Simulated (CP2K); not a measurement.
# Bond angles in 70SiO₂–30Al₂O₃ (mol %) glass

A 70SiO₂–30Al₂O₃ (mol %) glass at 2.61 g/cm³. 72 atoms were melted at 4000 K with the pair potential of Pedone and co-workers (2006) and cooled to 300 K at 60 K/ps. After that cell and atoms were relaxed with PBEsol in CP2K, which took the density from 2.56 to 2.61 g/cm³.

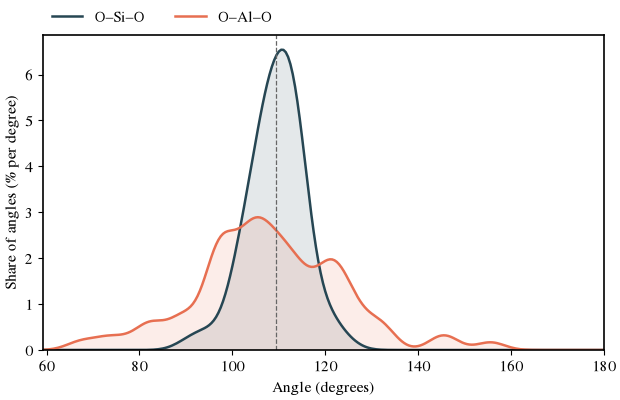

The O–Si–O angles average 109.3° with a standard deviation of 5.9°; every Si atom has four neighbours, and a regular tetrahedron has 109.5° (dashed). The O–Al–O angles average 108.0° with a standard deviation of 16.0°; 10 of the 12 Al atoms have four neighbours and 2 five, counted to 2.6 Å. The curves are smoothed by 3°.

Values given without a source come from calculations.

Run time: 15 min on 8 MPI ranks of Intel Xeon Platinum 8375C at 2.90GHz (Ice Lake), shared host (CP2K, relaxation, PBEsol, Al6Si7O23, 72 atoms, k-mesh 1×1×1, basis DZVP-MOLOPT-SR-GTH).
